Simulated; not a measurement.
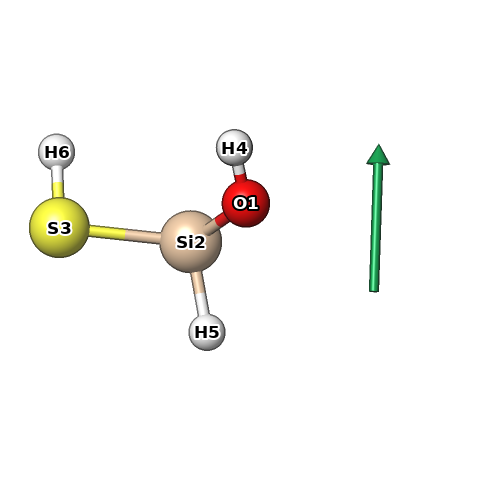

The arrow beside the molecule shows the direction of the dipole moment, from the negative to the positive end (its length means nothing). The species is neutral and a spin doublet. The geometry was computed by an optimisation with PBE0-D4/def2-TZVP. No frequency run is at hand to confirm it as a minimum. Method: UKS PBE0-D4/def2-TZVP.

Question: Estimate the dipole moment.

Answer: 1.90 D; it points from the side of H5 to the side of H4, H6 (the outermost atoms at the two ends).

Time and hardware: the PBE0-D4/def2-TZVP run behind this (6 atoms in its input) needed 36 s of wall time on 2 threads of Arm Neoverse V1. The host was shared, and the program was a development build.
